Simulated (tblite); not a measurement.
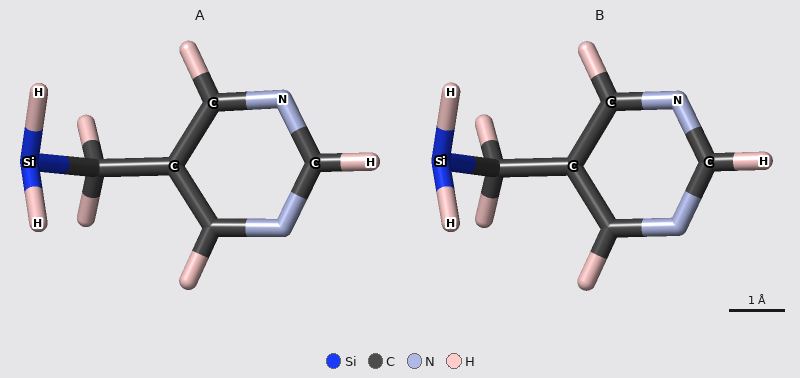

Two geometries of C5H7N2Si (multiplicity 2), drawn at one scale. One is the start of a relaxation, the other its converged end. The picture is a stick view, seen face on.

These are results of GFN2-xTB geometry optimisation, gas phase (tblite), not measurements. 

**Which of the two is the end point?**

Structure B is the relaxed one. After 47 geometry steps the energy has fallen by 19.7 kJ/mol. The largest moves after the best rigid fit, 0.23 Å, are those of Si and H atoms. Largest moves by element: Si 0.23 Å, H 0.23 Å, C 0.14 Å, N 0.10 Å. Among the contacts that change: C–Si 1.870 → 1.914 Å, H–Si 1.491 → 1.457 Å, C–N 1.354 → 1.320 Å, C–H 1.110 → 1.090 Å. Among the angles between lasting bonds that change: Si–C–C 116.7° → 105.7°, H–C–H 104.3° → 108.4°, H–Si–H 109.9° → 113.6°.

Timing: the GFN2-xTB geometry optimisation behind this (15 atoms in its input) needed 0.47 s of wall time on one thread of Arm Neoverse N1, with a peak memory of 0.18 GiB. The host was shared, so the time is rough.
